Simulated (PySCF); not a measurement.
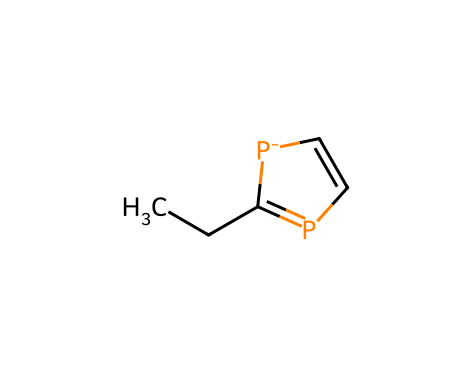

The species has charge −1 and is a spin singlet. The geometry was computed by an optimisation with GFN2-xTB. No frequency run is at hand to confirm it as a minimum. Method: ωB97X-D/def2-SVPD, gas phase (PySCF 2.14.0).

Estimate the HOMO energy (Kohn–Sham orbital).

−2.51 eV.

What is the mean static polarisability?

121.8 bohr³.

The geometry is semi-empirical. Around P such bond lengths and angles can be off by a tenth of an ångström or more and by several degrees, and values that hang on the shape move with them.

Time and hardware: the TDDFT wB97X-D/def2-SVPD run behind this (14 atoms in its input) needed 42 s of wall time on one thread of Arm Neoverse V1, with a peak memory of 0.86 GiB. The host was shared with other jobs.
